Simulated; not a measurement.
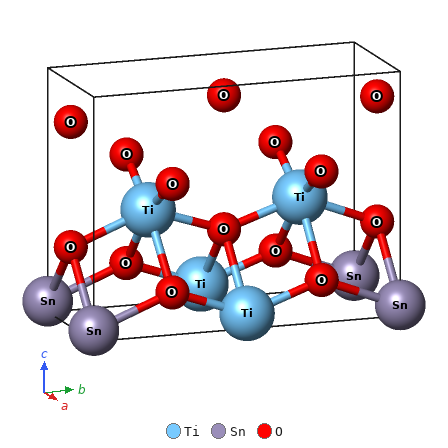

System: Ti₃SnO₈, space group Pmm2 (No. 25) (cell built by us, not taken from a database). The picture shows the cell.

The given structure:
```xyz
12
Lattice="3.1071 0.0000 0.0000 0.0000 7.4782 0.0000 0.0000 0.0000 5.7613" Properties=species:S:1:pos:R:3 pbc="T T T"
Ti    1.5535    1.8877    2.6057
Sn    0.0000    0.0000    0.2566
O     1.5535    0.0000    1.8768
O     0.0000    1.9173    0.9998
O     0.0000    1.9229    3.5599
O     1.5535    0.0000    4.8299
Ti    1.5535    5.5906    2.6057
Ti    0.0000    3.7391    0.3593
O     1.5535    3.7391    1.9969
O     0.0000    5.5610    0.9998
O     0.0000    5.5554    3.5599
O     1.5535    3.7391    5.1559
```

Method: Born effective charges by linear response at the zone centre, in units of the proton charge, Cartesian axes of the given cell; DFT, r2SCAN, plane waves, PAW. Level: r2SCAN, no spin polarisation.

periodic directions 3; potentials PAW; wave cutoff 500 eV; k mesh 6×4×4.

Predict the mean Born effective charge of each atom. The cases: Ti 1; Sn; O 1; O 2; O 3; O 4; Ti 2; Ti 3; O 5; O 6; O 7; O 8.

Ti 1 and Ti 2 share the largest size, 5.45 e, and the charges add up to 0.00 e. O 8 is the most anisotropic: its diagonal components run from −5.48 to −0.93 e.

```csv
atom,mean Born effective charge (e),Born charge xx (e),Born charge zz (e)
Ti 1,5.45,7.656,3.347
Sn,4.28,4.343,3.885
O 1,-2.58,-1.715,-1.862
O 2,-2.44,-2.148,-1.593
O 3,-2.78,-5.580,-1.688
O 4,-2.00,-2.387,-2.136
Ti 2,5.45,7.656,3.347
Ti 3,5.12,7.370,3.225
O 5,-2.56,-1.992,-1.482
O 6,-2.44,-2.148,-1.593
O 7,-2.78,-5.580,-1.688
O 8,-2.72,-5.477,-1.762
```

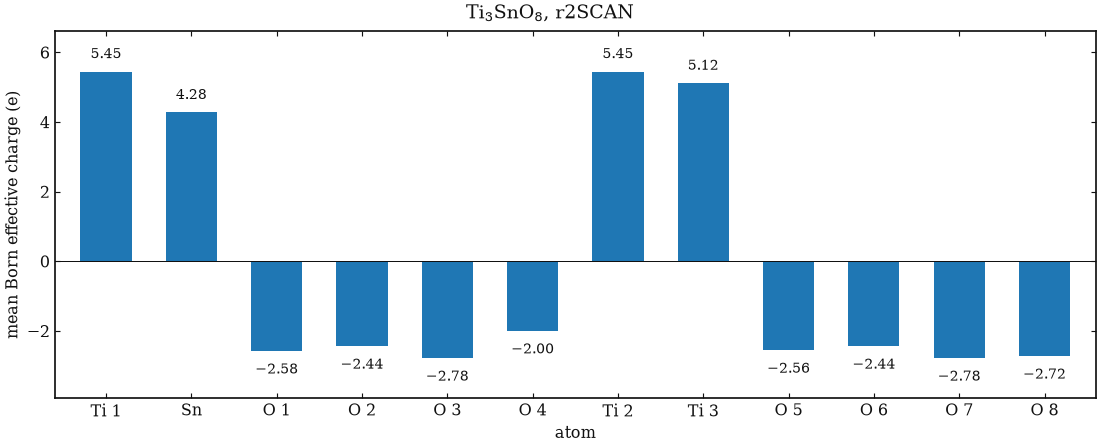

Keep in mind: empty bands loosely converged; reference bands not vouched for.

Run time: the run behind this (12 atoms in its input) took 91 s (wall time) on one NVIDIA H100 GPU, with 2 threads of AMD EPYC 7R13 (Zen 3). The host was shared with other jobs. The program was a development build.
